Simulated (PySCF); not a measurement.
```xyz
6
charge 0, multiplicity 1
Ga   -0.9643    0.3864   -0.0078
H    -0.8827    1.8142   -0.6339
H    -1.9175   -0.7685   -0.4496
N     0.1604    0.0344    1.3702
H     0.2005   -0.8465    1.8536
H     0.8199    0.6965    1.7416
```

Describe the molecule in this file.

The molecule is GaH₄N. The point group is C2v. All atoms lie on one plane. Coordination: 1 Ga trigonal planar; 1 N trigonal planar.

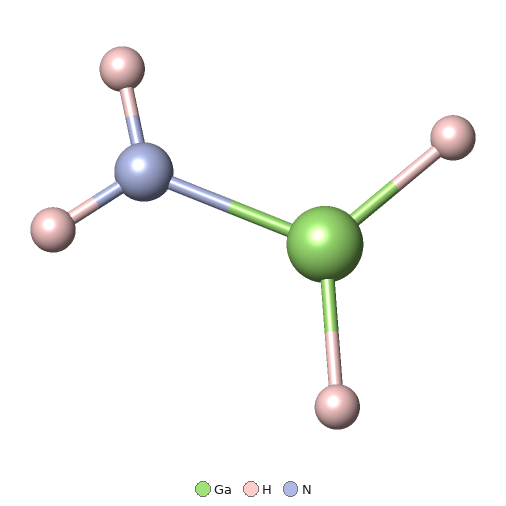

The picture comes from a calculation with PySCF.

The CCSD(T)/def2-TZVPP run behind this (6 atoms in its input) needed 72 s of wall time on 4 threads of Arm Neoverse V1. The host was shared with other jobs, which can slow a run.
